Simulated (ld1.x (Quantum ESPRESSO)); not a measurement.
# Chromium: generating and testing a PAW potential

Aim: build the potential from the settings below, then test how well it stands in for the atom: other configurations, scattering, ghost states and the plane-wave cutoff that it needs.

Program: ld1.x (Quantum ESPRESSO) 7.5. Reference atom: PBEsol, scalar-relativistic, spherical and spin-unpolarised. All values are calculated.

### 1 The atom and the settings

The settings as typed:

```json
{"element": "chromium (Cr, Z = 24)", "type": "PAW", "frozen core": "[Ne] 3s2", "valence charge": "12", "reference configuration": "3p6 3d4 4s2 4p0", "partial waves": "4s (bound): rcut 2.05, rcutus 2.65 bohr; 4s channel at 2.75 Ry: rcut 2.05, rcutus 2.65 bohr; 3p (bound): rcut 1.30, rcutus 1.40 bohr; 4p (bound, empty): rcut 1.30, rcutus 1.40 bohr; 3d (bound): rcut 1.02, rcutus 1.08 bohr; 3d channel at 0.55 Ry: rcut 1.02, rcutus 1.08 bohr", "local potential": "all-electron potential smoothed inside 2.30 bohr (lloc = -2)", "core correction": "a·sin(br)/r model core, default radius (core density twice the valence density)", "augmentation charge": "PSQ, inside the norm-conserving radii"}
```

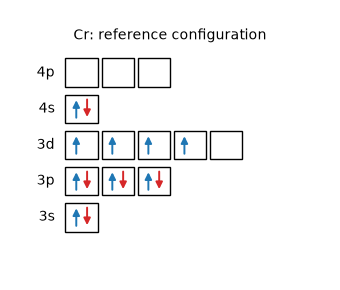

The outer shells as boxes. The arrows follow Hund's rule for the drawing; the calculation itself is spin-unpolarised.

The nodes and maxima of the atom's own shells, from an earlier all-electron run, set the scale for the radii.

All-electron outer shells of the reference configuration (PBEsol, scalar-relativistic, ld1.x):

```tsv
shell	level (eV)	outermost node (bohr)	outermost maximum (bohr)
2p	-564.71	–	0.20
3s	-77.75	0.36	0.78
3p	-49.17	0.33	0.80
3d	-6.02	–	0.82
4s	-4.93	1.11	2.61
4p	-1.39	1.23	3.48
```

### 2 Generation

Cr.in reads:

```
 &input
   title='Cr', zed=24., rel=1, dft='PBESOL', iswitch=3,
   config='[Ar] 3d4 4s2 4p0',
   nld=3, rlderiv=2.90, eminld=-6.0, emaxld=5.0, deld=0.02
 /
 &inputp
   pseudotype=3, lpaw=.true., tm=.true., lloc=-2, rcloc=2.30,
   nlcc=.true.,
   which_augfun='PSQ', rmatch_augfun_nc=.true.,
   file_pseudopw='Cr.UPF', file_wfcaegen='ae.wfc', file_wfcncgen='nc.wfc', file_beta='beta', file_chi='chi', file_wfcusgen='us.wfc'
 /
6
4S  1  0   2.00   0.00  2.05  2.65  0.0
4S  1  0   0.00   2.75  2.05  2.65  0.0
3P  2  1   6.00   0.00  1.30  1.40  0.0
4P  3  1   0.00   0.00  1.30  1.40  0.0
3D  3  2   4.00   0.00  1.02  1.08  0.0
3D  3  2   0.00   0.55  1.02  1.08  0.0
 &test
   configts(1)='3p6 3d4 4s2 4p0'
 /
```

Started as:

```
$ ld1.x < Cr.in > Cr.out
```

What the program wrote to Cr.out (without the banner and most projector matrices):

```text
     Program LD1 v.7.5
     --------------------------- All-electron run ----------------------------

     Cr
     scalar relativistic calculation

     atomic number is 24.00
     dft =PBESOL   lsd =0 sic =0 latt =0  beta=0.20 tr2=1.0E-14
     Exchange-correlation= PBESOL
                           (   1   4  10   8   0   0   0)
     mesh =1183 r(mesh) =  99.18097 a.u. xmin = -7.00 dx = 0.01250
     1 Ry =  13.60569312 eV, c = 137.03599908

     n l     nl                  e(Ry)          e(Ha)          e(eV)
     1 0     1S 1( 2.00)      -432.0427      -216.0213     -5878.2399
     2 0     2S 1( 2.00)       -49.3039       -24.6520      -670.8143
     2 1     2P 1( 6.00)       -41.5053       -20.7527      -564.7085
     3 0     3S 1( 2.00)        -5.7142        -2.8571       -77.7458
     3 1     3P 1( 6.00)        -3.6136        -1.8068       -49.1662
     3 2     3D 1( 4.00)        -0.4422        -0.2211        -6.0162
     4 0     4S 1( 2.00)        -0.3622        -0.1811        -4.9281
     4 1     4P 1( 0.00)        -0.1022        -0.0511        -1.3900

     final scf error:  3.2E-15 reached in  31 iterations

     Etot =   -2098.913967 Ry,   -1049.456984 Ha,  -28557.179328 eV

     Ekin =    2119.925470 Ry,    1059.962735 Ha,   28843.055387 eV
     Encl =   -5004.957441 Ry,   -2502.478720 Ha,  -68095.915029 eV
     Eh   =     880.810151 Ry,     440.405076 Ha,   11984.032620 eV
     Exc  =     -94.692148 Ry,     -47.346074 Ha,   -1288.352306 eV

     normalization and overlap integrals

     s(1S/1S) =  1.000000  <r> =   0.0636  <r2> =    0.0054  r(max) =   0.0417
     s(2S/2S) =  1.000000  <r> =   0.2934  <r2> =    0.1017  r(max) =   0.2428
     s(2P/2P) =  1.000000  <r> =   0.2601  <r2> =    0.0833  r(max) =   0.1988
     s(3S/3S) =  1.000000  <r> =   0.8979  <r2> =    0.9308  r(max) =   0.7764
     s(3P/3P) =  1.000000  <r> =   0.9573  <r2> =    1.0816  r(max) =   0.7961
     s(3D/3D) =  1.000000  <r> =   1.3236  <r2> =    2.3760  r(max) =   0.8162
     s(4S/4S) =  1.000000  <r> =   3.1999  <r2> =   11.8650  r(max) =   2.6103
     s(4P/4P) =  1.000000  <r> =   4.5606  <r2> =   24.8616  r(max) =   3.4797

     ------------------------ End of All-electron run ------------------------

     --------------------- Generating PAW atomic setup --------------------

      Generating local potential from pseudized AE potential:
      Matching radius rcloc =   2.3000
      Enforcing V''(0)=0 (lloc=-2)

      Local pseudo, rcloc= 2.275 Estimated cut-off energy=     6.19 Ry

      Computing core charge for nlcc:

       r > 0.46 : true rho core
       r < 0.46 : rho core = a sin(br)/r    a=  28.78  b=   5.63

      Integrated core pseudo-charge :   4.96
      Wfc-us  4S rcutus= 2.643  Estimated cut-off energy=     6.37 Ry
      Wfc-us  4S rcutus= 2.643  Estimated cut-off energy=    13.74 Ry
      Wfc-us  3P rcutus= 1.415  Estimated cut-off energy=    41.38 Ry
      Wfc-us  4P rcutus= 1.415  Estimated cut-off energy=    73.92 Ry
      Wfc-us  3D rcutus= 1.075  Estimated cut-off energy=    97.59 Ry
      Wfc-us  3D rcutus= 1.075  Estimated cut-off energy=   100.98 Ry

     Required augmentation: PSQ   radius:    2.650000

     Q pseudized with Bessel functions
     Expected ecutrho=     417.2193 due to l1=  2   l2=  2

     Estimated PAW energy = -195.552568 Ryd

     The PAW screened D coefficients
     0.43555     0.45055     0.00000     0.00000     0.00000     0.00000
     0.45055     0.63406     0.00000     0.00000     0.00000     0.00000
     0.00000     0.00000    -6.37181    -1.17206     0.00000     0.00000
     0.00000     0.00000    -1.17206    -0.35853     0.00000     0.00000
     0.00000     0.00000     0.00000     0.00000    -5.59036    -3.97591
     0.00000     0.00000     0.00000     0.00000    -3.97591    -2.87040

     The PAW descreened D coefficients (US)
     0.23088     0.23912     0.00000     0.00000     0.00000     0.00000
     0.23912     0.14358     0.00000     0.00000     0.00000     0.00000
     0.00000     0.00000    -5.67737    -1.15625     0.00000     0.00000
     0.00000     0.00000    -1.15625    -0.39216     0.00000     0.00000
     0.00000     0.00000     0.00000     0.00000    -5.19230    -3.66184
     0.00000     0.00000     0.00000     0.00000    -3.66184    -2.62222

     ------------------- End of pseudopotential generation -------------------

     [... the all-electron block is printed once more ...]


     Computing logarithmic derivative in   2.90292
     Computing logarithmic derivative in   2.90292
     Computing the partial wave expansion
     R is outside the sphere for l=    0 j= 0.00
     R is outside the sphere for l=    0 j= 0.00
     R is outside the sphere for l=    1 j= 0.00
     R is outside the sphere for l=    1 j= 0.00
     R is outside the sphere for l=    2 j= 0.00
     R is outside the sphere for l=    2 j= 0.00

     ---------------------- Testing the pseudopotential ----------------------

     Cr
     scalar relativistic calculation

     atomic number is 24.00   valence charge is 12.00
     dft = SLA  PW   PSX  PSC   lsd =0 sic =0 latt =0  beta=0.20 tr2=1.0E-14
     mesh =1183 r(mesh) =  99.18097 xmin = -7.00 dx = 0.01250

     n l     nl             e AE (Ry)        e PS (Ry)    De AE-PS (Ry)
     2 1     3P   1( 6.00)       -3.61365       -3.61365        0.00000
     3 2     3D   1( 4.00)       -0.44218       -0.44219        0.00000
     1 0     4S   1( 2.00)       -0.36221       -0.36221        0.00000
     3 1     4P   1( 0.00)       -0.10217       -0.10216       -0.00000

     eps = 3.5E-16  iter =  4

     Etot =   -2098.913967 Ry,   -1049.456984 Ha,  -28557.179328 eV
     Etotps =  -195.552570 Ry,     -97.776285 Ha,   -2660.628255 eV

     Ekin =     157.189109 Ry,      78.594554 Ha,    2138.666779 eV
     Encl =    -358.125190 Ry,    -179.062595 Ha,   -4872.541438 eV
     Ehrt =     100.075659 Ry,      50.037829 Ha,    1361.598703 eV
     Ecxc =     -94.692147 Ry,     -47.346074 Ha,   -1288.352299 eV
     (Ecc =     -10.674239 Ry,      -5.337119 Ha,    -145.230419 eV)

     ---------------------- End of pseudopotential test ----------------------
```

Run time: 2 s. Hardware: 1 thread of Neoverse-V1, shared host. (Generation and the later configuration tests together.)

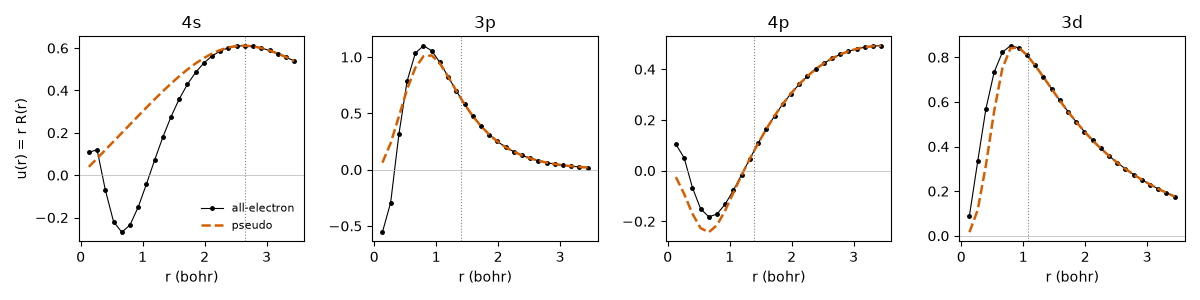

Bound waves of the atom and their pseudo partners (4s, 3p, 4p, 3d), with the matching radii dotted. The curves join 26 sampled radii, too few to resolve the innermost nodes.

[end of part 1 of 2]
